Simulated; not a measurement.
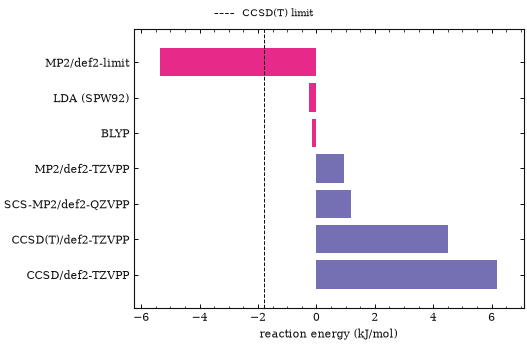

Electronic reaction energy of CH₄O₂Si (CO[Si]O) [singlet] + HCl (Cl) → CH₃ClOSi (CO[Si]Cl) [singlet] + H₂O (O) (SMILES in brackets) at several levels (functionals in def2-TZVPP unless a basis is named), isolated molecules at PBE0-D4 triple-zeta geometries, minima by their frequencies, no zero-point or thermal terms. The line is frozen-core CCSD(T) at the basis limit (MP2 extrapolated from triple and quadruple zeta, plus CCSD(T) less MP2 in a smaller set). The distance of MP2/def2-TZVPP, SCS-MP2/def2-QZVPP, CCSD(T)/def2-TZVPP and CCSD/def2-TZVPP to the limit includes basis error. The limit lies 6.3 kJ/mol from CCSD(T)/def2-TZVPP, so the line itself is uncertain by a part of that.

### What do zero-point energy and temperature add?

Zero-point change 5.6 kJ/mol; at 298.15 K and 1 bar the CCSD(T) limit plus thermal terms gives an enthalpy of reaction of 4.9 and a free energy of 0.9 kJ/mol (harmonic PBE0-D4 modes, ideal gas).

### Give the values.

| level | kJ/mol | less CCSD(T) limit |
| --- | --- | --- |
| MP2/def2-limit | −5.3 | −3.5 |
| LDA (SPW92) | −0.2 | 1.6 |
| BLYP | −0.1 | 1.7 |
| MP2/def2-TZVPP | 1.0 | 2.8 |
| SCS-MP2/def2-QZVPP | 1.2 | 3.0 |
| CCSD(T)/def2-TZVPP | 4.5 | 6.3 |
| CCSD/def2-TZVPP | 6.2 | 8.0 |
| CCSD(T) limit | −1.8 | 0.0 |

Note: one conformer of each flexible molecule.
